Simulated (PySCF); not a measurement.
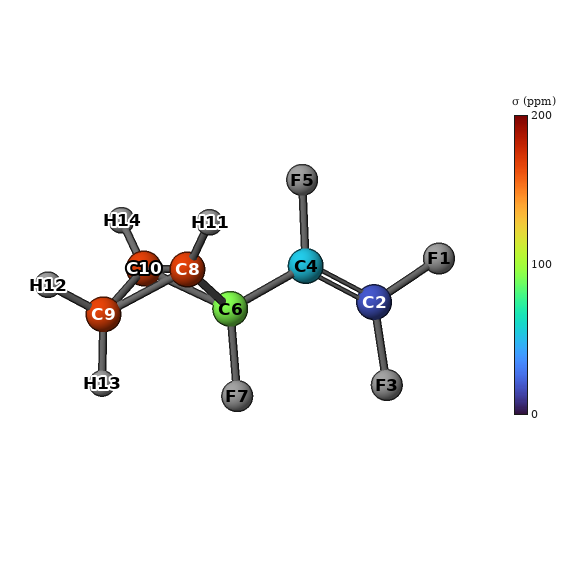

Atoms are coloured by their isotropic NMR shieldings (C only, the others grey). The geometry was computed by an optimisation with GFN2-xTB. No frequency run is at hand to confirm it as a minimum. Method: GIAO PBE0/pcSseg-1 NMR shielding, non-relativistic, gas phase (PySCF 2.14.0).

Question: Which C atom is the most shielded (lowest chemical shift)?

Answer: C8, C10 (168.1 ppm).

Question: Which C atom is the least shielded (highest chemical shift)?

Answer: C2 (19.4 ppm).

Question: How wide is the range of C shifts?

Answer: 148.7 ppm.

List the isotropic NMR shieldings of the C atoms.

```
atom  σ (ppm)
  C2     19.4
  C4     53.2
  C6     92.2
  C8    168.1
  C9    167.6
 C10    168.1
```

The PBE0/pcSseg-1 NMR shielding run behind this (14 atoms in its input) took 26 s of wall time on one thread of Arm Neoverse V1, with a peak memory of 0.84 GiB. The host was shared with other jobs, which can slow a run.
